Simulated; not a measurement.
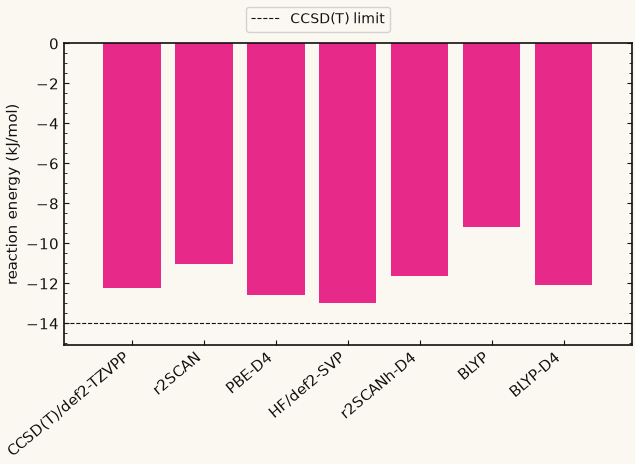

Electronic reaction energy of BPH₂OF₂ (FB(F)OP) + AsH₃O (O[AsH2]) → AsPH₄O (PO[AsH2]) + BHOF₂ (OB(F)F) (SMILES in brackets) at several levels (functionals in def2-TZVPP unless a basis is named), isolated molecules at PBE0-D4 triple-zeta geometries, minima by their frequencies, no zero-point or thermal terms. The line is frozen-core CCSD(T) at the basis limit (MP2 extrapolated from triple and quadruple zeta, plus CCSD(T) less MP2 in a smaller set). No dispersion term is added to r2SCAN and BLYP. The distance of CCSD(T)/def2-TZVPP and HF/def2-SVP to the limit includes basis error.

> What do zero-point energy and temperature add?

Zero-point change 1.5 kJ/mol; at 298.15 K and 1 bar the CCSD(T) limit plus thermal terms gives an enthalpy of reaction of −13.4 and a free energy of −12.9 kJ/mol (harmonic PBE0-D4 modes, ideal gas).

> Give the values.

```
             level  kJ/mol  less CCSD(T) limit
CCSD(T)/def2-TZVPP   −12.2                 1.7
            r2SCAN   −11.0                 2.9
            PBE-D4   −12.6                 1.4
       HF/def2-SVP   −13.0                 1.0
        r2SCANh-D4   −11.6                 2.4
              BLYP    −9.2                 4.8
           BLYP-D4   −12.1                 1.9
     CCSD(T) limit   −14.0                 0.0
```

Note: no scalar relativity up to krypton; outer-core shells are correlated without core-valence functions, which makes the correlated values less sure; one conformer of each flexible molecule.
